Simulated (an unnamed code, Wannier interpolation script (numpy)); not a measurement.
**Is honeycomb sheet of Ge topological?**

Aim: the topological invariants of the filled bands of honeycomb sheet of Ge with spin–orbit coupling.

Program: the unnamed code. Level of theory: PBE, plane waves, spinors with spin–orbit coupling. Results are calculated unless marked as measured.

### Step 1. The structure

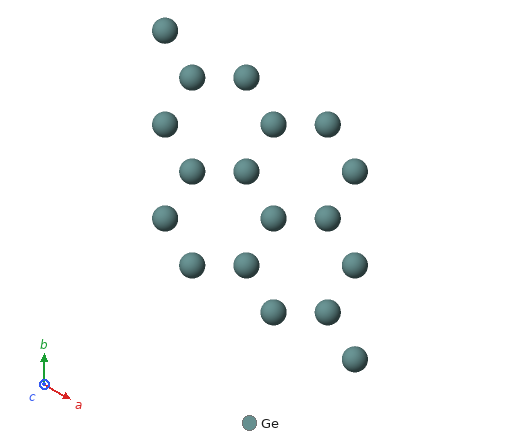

Start, viewed from above; germanium teal. 3×3×1 cells are drawn.

The cell holds 2 atoms: 2 Ge. Cell: a = 3.976 Å, b = 3.976 Å, c = 13.700 Å, α = 90.0°, β = 90.0°, γ = 120.0°. own sheet built from covalent radii, 13 A of vacuum; start for a relaxation. Vacuum lies along c.

Coordinates:

```cif
data_structure
_symmetry_space_group_name_H-M 'P 1'
_symmetry_Int_Tables_number 1
_cell_length_a 3.9762
_cell_length_b 3.9762
_cell_length_c 13.7000
_cell_angle_alpha 90.000
_cell_angle_beta 90.000
_cell_angle_gamma 120.000
_cell_volume 187.58
loop_
_atom_site_label
_atom_site_type_symbol
_atom_site_fract_x
_atom_site_fract_y
_atom_site_fract_z
_atom_site_occupancy
Ge1 Ge 0.33333 0.66667 0.52555 1
Ge2 Ge 0.66667 0.33333 0.47445 1
```

 

### Step 2. Coarse relaxation

The built sheet is only a guess, so atoms and in-plane cell are relaxed first, cheaply: no spin–orbit coupling and a coarse mesh. The height of the cell is held.

File input.yaml:

```yaml
crystal:
  lattice:
    - [3.976179, 0.0, 0.0]
    - [-1.98809, 3.443472, 0.0]
    - [0.0, 0.0, 13.7]
  atoms:
    - { symbol: Ge, position: [0.33333333, 0.66666667, 0.52554745] }
    - { symbol: Ge, position: [0.66666667, 0.33333333, 0.47445255] }
kpoints:
  mp_grid: { grid: [5, 5, 1] }
scf:
  occupations: { method: fermi_dirac, width: 0.05 }
  max_iter: 100
hamiltonian:
  xc: pbe
relax:
  adjacent_minimum: "off"
  f_tol: 0.05
  max_steps: 40
  cell: { fix: [c, alpha, beta] }
```

On the command line:

```sh
dft run input.yaml --threads 4 --pin off --max-ram 10240MiB --backend cpu --events-out ev --progress --plain --runs-dir out
```

Numbers of over 12 decimals in the logs are rounded to 6 here.

Output:

```text
Engine: dft, x86_64-unknown-linux-gnu
Pseudopotentials: kind: paw
Pseudopotential: Ge, paw, valence charge 14, recommended cutoff 420 eV (normal), Ge.paw
Functional definition: PBE
  parameter kappa = 0.804
  parameter beta = 0.066725
  exchange = pbe_x(kappa = kappa, mu = beta*pi^2/3)
  correlation = pbe_c(beta = beta)
Crystal: 2 atoms, lattice volume = 187.578 Å³
[...]
--- Relaxed structure (3 steps of the walk, 3 accepted, 1 SCFs on fresh bases) ---
  F+E_penalty+E_count = -8588.95330698 eV   max|allowed force component| = 1.251e-2 eV/Å   (the final SCF, on the basis selected at the relaxed cell)
  cell:  # Å, volume = 193.9649 Å³
    - [4.043300, 2.9354822737748066e-7, 0]
    - [-2.021650, 3.501601, 0]
    - [0, 0, 13.7]
  atoms:
    - { symbol: Ge, position: [0.333333, 0.666667, 0.524701] }
    - { symbol: Ge, position: [0.666667, 0.333333, 0.475299] }
[key lines of the parts left out:]
SCF converged after 7 iterations
Free energy (F): -8588.953307 eV
Fermi energy:    -1.481851 eV
P = ⅓ Tr σ = 0.0240 GPa (0.240 kbar)
```

The job ended after 2.3 s (4 threads of AMD EPYC 9R14 (Zen 4), shared host; peak memory 0.48 GiB).

The steps of the relaxation:

| step | energy less that of the first step (eV) | largest force component (eV/Å) | pressure (GPa) | volume (Å³) |
| --- | --- | --- | --- | --- |
| 1 | 0.0000 | 0.0080 | 0.59 | 187.58 |
| 2 | -0.0151 | 0.1101 | 0.16 | 192.90 |
| 3 | -0.0172 | 0.0126 | 0.02 | 193.96 |
| 4* | -0.0175 | 0.0125 | 0.02 | 193.96 |

Relaxation steps marked * repeat the geometry before them on a plane-wave basis chosen anew for their cell, so energy and pressure can jump there.

Forces are held to the 12 operations that the run works with; a distortion that breaks them can't arise in this run.

| cell as run | before | after | change |
| --- | --- | --- | --- |
| a (Å) | 3.976 | 4.043 | +1.7 % |
| b (Å) | 3.976 | 4.043 | +1.7 % |

The atoms that moved most (Å, along periodic axes as changes of fractional coordinates times the final cell, across vacuum about the mean position):

| atom | dx | dy | dz | length |
| --- | --- | --- | --- | --- |
| Ge1 | 0.000 | 0.000 | -0.012 | 0.012 |
| Ge2 | 0.000 | 0.000 | 0.012 | 0.012 |

Final coordinates:

```cif
data_structure
_symmetry_space_group_name_H-M 'P 1'
_symmetry_Int_Tables_number 1
_cell_length_a 4.0433
_cell_length_b 4.0433
_cell_length_c 13.7000
_cell_angle_alpha 90.000
_cell_angle_beta 90.000
_cell_angle_gamma 120.000
_cell_volume 193.96
loop_
_atom_site_label
_atom_site_type_symbol
_atom_site_fract_x
_atom_site_fract_y
_atom_site_fract_z
_atom_site_occupancy
Ge1 Ge 0.33333 0.66667 0.52470 1
Ge2 Ge 0.66667 0.33333 0.47530 1
```

### Step 3. Relaxation

A finer mesh and a tighter force limit carry the relaxation on; a new start also renews the basis for the changed cell.

File input.yaml:

```yaml
crystal:
  lattice:
    - [4.0433004221, 2.935e-07, 0.0]
    - [-2.0216504653, 3.5016007339, 0.0]
    - [0.0, 0.0, 13.7]
  atoms:
    - { symbol: Ge, position: [0.3333333333, 0.6666666667, 0.5247013878] }
    - { symbol: Ge, position: [0.6666666667, 0.3333333333, 0.4752986122] }
kpoints:
  mp_grid: { grid: [7, 7, 1] }
scf:
  occupations: { method: fermi_dirac, width: 0.05 }
  max_iter: 100
hamiltonian:
  xc: pbe
relax:
  adjacent_minimum: "off"
  f_tol: 0.01
  max_steps: 60
  cell: { fix: [c, alpha, beta] }
```

Output:

```text
[...]
Crystal: 2 atoms, lattice volume = 193.965 Å³
Basis set: ecut = 420 eV, 3813 PW (Γ), exchange–correlation on 60×60×192 points (8 copies of the dense FFT grid, shifted against one another)
Bands: 18, of which v1, the nominal top of the filled ones, is band 14 counted from 1 (13 counted from 0)
Symmetry: 12 space group operations
[...]
k-points: 8 of 49
[...]
-0.000000      -0.014120       0.000000
       -0.000000      -0.000000       0.004179
  P = ⅓ Tr σ = -0.0080 GPa (-0.080 kbar)
--- Relaxed structure (1 steps of the walk, 1 accepted, 1 SCFs on fresh bases) ---
[...]
cell:  # Å, volume = 193.9649 Å³
    - [4.043300, 2.9354130627137326e-7, 0.0]
    - [-2.021650, 3.501601, 0.0]
    - [0.0, 0.0, 13.7]
  atoms:
    - { symbol: Ge, position: [0.333333, 0.666667, 0.524701] }
    - { symbol: Ge, position: [0.666667, 0.333333, 0.475299] }
[key lines of the parts left out:]
SCF converged after 5 iterations
Free energy (F): -8589.006797 eV
Fermi energy:    -1.484680 eV
```

Run time: 0.76 s. Hardware: 4 threads; peak memory 0.5 GiB.

Little changed from the start: no atom moved by 0.005 Å and no cell edge by 0.1 %.

### Step 4. SCF on spinors, the unnamed code

Spin–orbit coupling can change the order of the bands, so the run uses two-component states.

input.yaml, the sections that differ from step 3:

```yaml
kpoints:
  mp_grid: { grid: [6, 6, 1] }
  band_path:
    path:
      - [0.0, 0.0, 0.0]
      - [0.5, 0.0, 0.0]
      - [0.3333333333, 0.3333333333, 0.0]
      - [0.0, 0.0, 0.0]
    npoints: 15
scf:
  occupations: { method: fermi_dirac, width: 0.05 }
  n_extra_bands: 10
  max_iter: 120
magnetization:
  noncollinear: true
  spin_orbit: true
output:
  write_bands: true
  eigenvalues: true
checkpoint:
  write: ck
# crystal, hamiltonian: as in step 3
# relax: removed
```

Output:

```text
[...]
non-collinear run that drives no moment, with spin-orbit: no starting moment large enough to seed its density (crystal.atoms[].spin), no starting occupations that ask for one, no magnetisation constraint and no magnetic field, so the semilocal B_xc is pinned to zero
Crystal: 2 atoms, lattice volume = 193.965 Å³
Basis set: ecut = 420 eV, 3813 PW (Γ)
[...]
k-point 0: bands = [... 24 lower, -2.0652, -2.0652, -1.8683, -1.8683, -1.0200, -1.0200, 0.8388, 0.8388, ... 6 higher]
  k-point 1: bands = [... 24 lower, -3.5656, -3.5656, -2.4841, -2.4841, 0.4624, 0.4624, 0.9362, 0.9362, ... 6 higher]
  k-point 2: bands = [... 24 lower, -3.2798, -3.2798, -3.1961, -3.1961, -0.1401, -0.1401, 0.6149, 0.6149, ... 6 higher]
  k-point 6: bands = [... 24 lower, -5.2047, -5.2047, -1.4929, -1.4929, -1.4688, -1.4688, 2.9360, 2.9360, ... 6 higher]
[key lines of the parts left out:]
SCF converged after 8 iterations
Magnetization: |M| = 0.0000 μB,  M = (+0.0000, +0.0000, +0.0000) μB
Free energy (F): -8589.177239 eV
Fermi energy:    -1.480807 eV
```

Elapsed: 6.4 s, on 4 threads; peak memory 0.86 GiB.

Numbers from this step:

* Fermi energy: -1.481 eV
* gap, the smaller of mesh and path: 0.024 eV

The run, held to time reversal, converged; its Fermi energy lies at -1.48 eV on this program's zero.

### Step 5. Topological invariants

The run restarts from the converged density, follows the filled states over planes of the zone, and reads parities where the symmetry of the state allows it.

input.yaml, the sections that differ from step 4:

```yaml
kpoints:
  mp_grid: { grid: [6, 6, 1] }
checkpoint:
  read: ck
output:
  topological_invariants: true
# crystal, scf, hamiltonian, magnetization: as in step 4
```

Output:

```text
[...]
Crystal: 2 atoms, lattice volume = 193.965 Å³
Basis set: ecut = 420 eV, 3813 PW (Γ)
Bands: 38, of which v1, the nominal top of the filled ones, is band 28 counted from 1 (27 counted from 0)
Symmetry: 12 space group operations + 12 with time reversal
[...]
k-points: 7 of 36
[...]
--- Topological invariants of the lowest 28 bands, as many as the electrons (of this functional, at the state reached) ---
  two sampled axes: the sheet's index is ν = 1
  bands 28 and 29 are separated throughout the plane, as estimated from the states at the SCF's k-points
  smallest direct gap kept (no minimum is searched for): 0.0241 eV, known to 4.9e-4 eV, at k = (0.3333, 0.3333, 0.0000) in reciprocal vectors
  plane       ν
  k3 = 0      1
[key lines of the parts left out:]
Converged-ψ floor refinement (derivative, response, wavefunction or occupation consumer): ⟨swp⟩=5.1  Hψ=1135  notcnv=0
SCF converged after 2 iterations
Magnetization: |M| = 0.0000 μB,  M = (+0.0000, +0.0000, +0.0000) μB
Free energy (F): -8589.177239 eV
Fermi energy:    -1.480807 eV
```

It took 7.5 s on 4 threads; peak memory 0.99 GiB; 27 s of CPU time.

Planes of the zone:

| normal | place | result |
| --- | --- | --- |
| b3 | centre | ν = 1 |

Odd-parity filled bands at the time-reversal-invariant points:

| k | odd bands |
| --- | --- |
| (0.0, 0.0, 0.0) | 12 |
| (0.0, 0.5, 0.0) | 14 |
| (0.5, 0.0, 0.0) | 14 |
| (0.5, 0.5, 0.0) | 14 |

The Z₂ index is 1: the filled bands are those of a quantum spin Hall system, with protected edge states across the direct gap.

### Step 6. What came out

```yaml
direct_gap_between_filled_and_empty_bands: open
z_index_of_the_sheet: 1
```

In words: The Z₂ index is 1: the filled bands are those of a quantum spin Hall system, with protected edge states across the direct gap. Semilocal functionals can invert narrow gaps falsely.

[Logs and program files are shortened in this print: banners, set-up blocks, solver, clock and traceback lines can be left out without a mark of their own.]

[Logs are printed without paths, hosts, clocks, repeated set-up lines and the standing remarks that a program may print on its own settings, such as how far it seeks lower states.]

[Hosts, paths, dates, database ids (printed as entryN), source tags and the programs' standing remarks are cut or masked in the printed files.]

[Where a cell is said to come from a database of computed structures, the database is the Materials Project.]

[Lattice constants of own cells that a recipe calls measured were typed without a cited source.]
